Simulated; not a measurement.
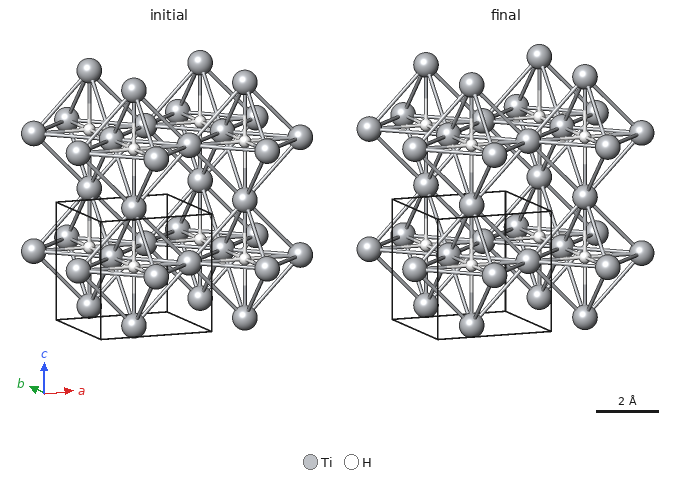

The structure of crystalline Ti$_{3}$H (a generated structure, set up in Pm-3m) (coarse preliminary run) before (left) and after (right) a relaxation, at one scale.

Style: ball-and-stick. Shown: the cell of the calculation, repeated 2 × 2 × 2 with one cell outlined, slightly off an axis.

Theory: DFT PBE, scalar-relativistic, plane waves, PAW. (plane-wave cutoff 420 eV; k-point mesh 4 × 4 × 4; occupations gaussian; smearing width 0.1 eV; no spin polarisation; cell and atoms relaxed; force threshold 0.04 eV/Å; at most 70 steps)

**Summarise the run.**

Over 2 accepted moves (3 points after the start) the energy falls by 70.2 meV per cell of the calculation. All forces vanish by symmetry, so only the cell relaxes. The pressure goes from 6.13 to −0.09 GPa. At 1 point the geometry stayed and the basis and grid were re-selected for the new cell (energy shift of 1.4 meV per cell of the calculation at most each time). The atoms keep their places relative to the cell (all moves are under 0.005 Å). The volume changes by +6.7 %, with a = b = c 3.891 → 3.975 Å (+2.2 %). Some distances before and after: Ti–Ti 2.751 → 2.811 Å, H–Ti 1.945 → 1.988 Å. The space group stays Pm-3m (No. 221).

Limits of the set-up: the k-point mesh may be coarse for a cell with partly filled bands.

The PBE cell relaxation behind this (4 atoms in its input) took 12 s of wall time on one thread of Intel Xeon at 2.5 GHz (Skylake/Cascade Lake), with a peak memory of 0.33 GiB. Launch command: `dft run input.yaml --threads 1 --pin off --max-ram 2560MiB --backend cpu --events-out ev --progress --plain --runs-dir out`. The host was shared, and the program was a development build.
